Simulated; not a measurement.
# CsI: crystal structure

CsI (space group F4̄3m, No. 216); a = 8.552 Å. The picture shows the structure after relaxing cell and atoms with PBEsol.

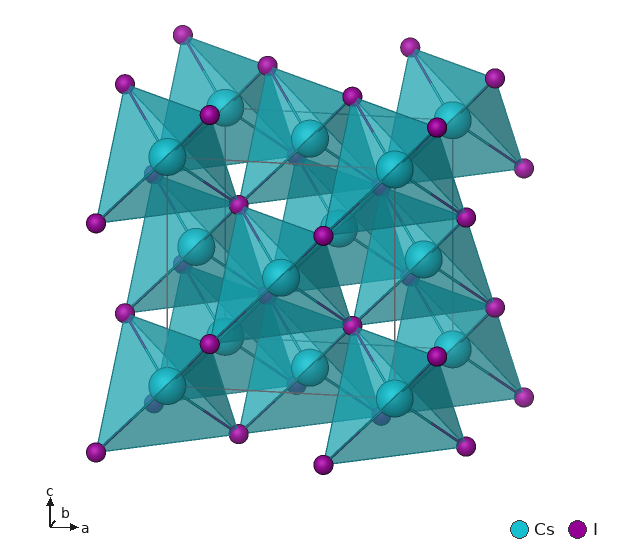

The Cs atoms sit inside the shaded polyhedra. The frame is the conventional cell. Atoms beyond the cell are drawn where they complete the neighbours of those inside.

Each Cs has four I neighbours, 3.70 Å away, at the corners of a regular tetrahedron. The CsI₄ tetrahedra share corners with one another. Each I is bound to four Cs. Taken together, the bonds run through the whole crystal in three dimensions.

The conventional cell holds 4 formula units in 625.5 Å³, which makes a density of 2.76 g/cm³. The structure was constructed for the calculation and doesn't come from an experiment.

The run (cell relaxation, PBEsol, CsI, 2 atoms, k-mesh 4×4×4, cutoff 952.4 eV) took 9.9 s on 4 threads of Intel Xeon Platinum 8488C (Sapphire Rapids), shared host.
